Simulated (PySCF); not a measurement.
## NMR shielding calculation, with input and output: C₂H₉GeO₂ (charge −1)

System: C₂H₉GeO₂, charge −1, SMILES C[O][GeH3-][O]C.
Method: GIAO PBE0/pcSseg-1 NMR shielding, non-relativistic, gas phase (PySCF 2.14.0).

The geometry comes from this level: PBE0-D3(BJ)/ma-def2-SVP. Figures and captions count atoms from 1; the log counts them from 0 in places.

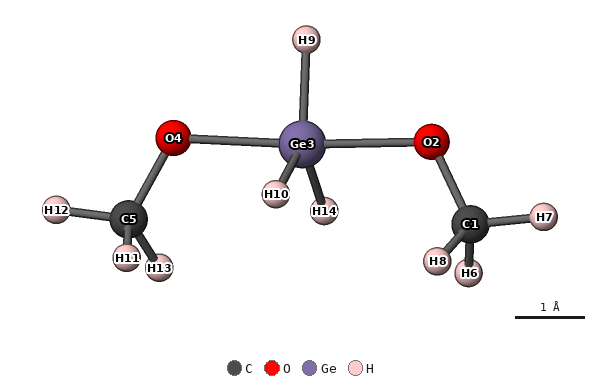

Fig. 1: The structure (ball-and-stick view, seen at a tilt; atoms are numbered from 1 in the order of the input). Sticks mark near contacts. Bond lengths as drawn: C–H 1.11 to 1.12 Å, C–O 1.36 Å, Ge–H 1.54 to 1.57 Å and Ge–O 1.97 Å.

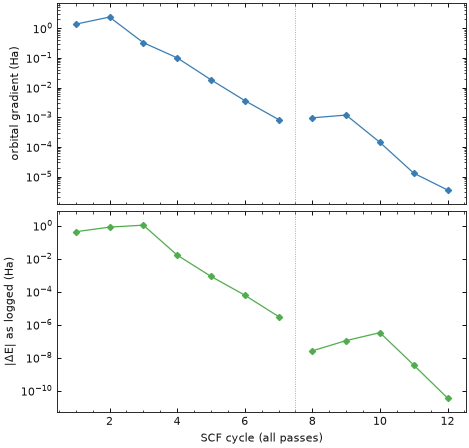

Fig. 2: Convergence of the self-consistent field: orbital gradient and size of the energy change against the SCF cycle. The dotted line marks the change from a coarse to the final integration grid. The first 7 cycles use a coarse grid, the final grid takes over at cycle 8, and the field converges after 12 cycles in all.

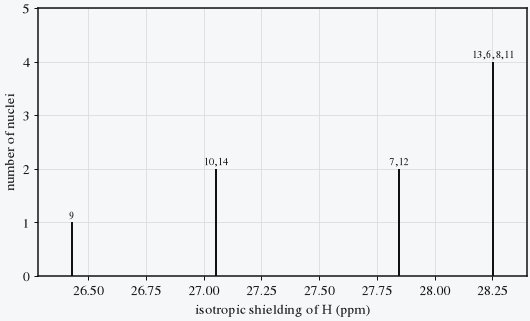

Fig. 3: Isotropic shieldings of the hydrogen nuclei in this fixed geometry, labelled by atom number; shielding grows to the right, so chemical shift grows to the left. The least shielded is H9 (26.4 ppm), the most shielded H11 (28.3 ppm).

The input and output of the run follow.

### Input file
```
{"job": {"kind": "nmr", "xc": "PBE0", "basis": "pcSseg-1", "pop": false}, "charge": -1, "multiplicity": 1}
C     -2.168594     0.129102    -1.468722
O     -2.008642     0.814626    -0.300244
Ge    -0.316338     0.507210     0.655891
O      1.331663     0.279653     1.705764
C      2.251788    -0.586735     1.192333
H     -2.125375    -0.984106    -1.344572
H     -3.154341     0.349142    -1.937260
H     -1.395098     0.374028    -2.242100
H     -0.806610     1.493957     1.736272
H      0.510572     0.955316    -0.598409
H      2.622555    -0.295351     0.175393
H      3.153451    -0.654622     1.841902
H      1.868529    -1.634316     1.081795
H     -0.596112    -1.034842     0.707943
```

The first line tells a small driver script what to run in PySCF; the rest is the geometry in Å.

Launch command:
```bash
OMP_NUM_THREADS=1 python <driver script> task.json out
```

### What the program printed
```
coarse grid: 50384 points
cycle   1  E = -2308.0586720897  dE = -4.197e-01  |g| = 1.364e+00  |ddm| = 3.140e+00
cycle   2  E = -2307.2601171606  dE =  7.986e-01  |g| = 2.365e+00  |ddm| = 4.577e+00
cycle   3  E = -2308.3102083396  dE = -1.050e+00  |g| = 3.241e-01  |ddm| = 3.888e+00
cycle   4  E = -2308.3264088007  dE = -1.620e-02  |g| = 1.003e-01  |ddm| = 2.981e-01
cycle   5  E = -2308.3272383275  dE = -8.295e-04  |g| = 1.825e-02  |ddm| = 6.847e-02
cycle   6  E = -2308.3272986808  dE = -6.035e-05  |g| = 3.634e-03  |ddm| = 2.118e-02
cycle   7  E = -2308.3273017367  dE = -3.056e-06  |g| = 8.335e-04  |ddm| = 4.133e-03
final grid: 106224 points
cycle   8  E = -2308.3273476801  dE = -2.551e-08  |g| = 9.527e-04  |ddm| = 2.243e-03
cycle   9  E = -2308.3273475734  dE =  1.067e-07  |g| = 1.179e-03  |ddm| = 1.859e-03
cycle  10  E = -2308.3273478968  dE = -3.234e-07  |g| = 1.412e-04  |ddm| = 1.094e-03
cycle  11  E = -2308.3273479003  dE = -3.505e-09  |g| = 1.296e-05  |ddm| = 1.108e-04
cycle  12  E = -2308.3273479004  dE = -3.502e-11  |g| = 3.523e-06  |ddm| = 1.553e-05
converged SCF energy = -2308.3273479004

GIAO shielding tensors (ppm)
atom      isotropic    diamagn.    paramagn.     s11        s22        s33       span
  0 C      129.885     241.051    -111.166    101.659    106.325    181.671     80.013
  1 O      278.578     402.788    -124.210    175.172    307.135    353.428    178.256
  2 Ge    1485.966    2754.638   -1268.672   1437.669   1479.008   1541.221    103.553
  3 O      278.626     402.791    -124.165    175.257    307.205    353.415    178.158
  4 C      129.884     241.086    -111.203    101.661    106.325    181.664     80.003
  5 H       28.253      29.583      -1.330     24.911     25.444     34.405      9.493
  6 H       27.846      27.766       0.080     23.584     25.464     34.488     10.904
  7 H       28.254      29.629      -1.375     24.851     25.439     34.472      9.621
  8 H       26.429      29.753      -3.323     17.769     25.467     36.052     18.283
  9 H       27.048      30.370      -3.322     20.041     25.456     35.647     15.606
 10 H       28.261      29.656      -1.395     24.890     25.439     34.453      9.563
 11 H       27.848      27.781       0.067     23.590     25.466     34.489     10.899
 12 H       28.249      29.571      -1.322     24.878     25.447     34.422      9.545
 13 H       27.059      30.349      -3.291     20.112     25.471     35.593     15.482
```

### Key numbers

| quantity | value |
| --- | --- |
| outcome | converged |
| total energy | −2308.327348 hartree |
| HOMO | −1.81 eV |
| LUMO | 5.49 eV |
| isotropic shielding, C | 129.9 ppm |
| isotropic shielding, O | 278.6 ppm |
| isotropic shielding, Ge | 1486.0 ppm |
| isotropic shielding, H | 26.4 to 28.3 ppm |
| hardware | 1 CPU thread, shared host |
| wall time | 15 s |
| peak memory | 1 GiB |

### Notes

Spin–orbit coupling is left out, which matters for the heavy atoms.

Hardware: one thread of Arm Neoverse V1. The machine was shared with other jobs.
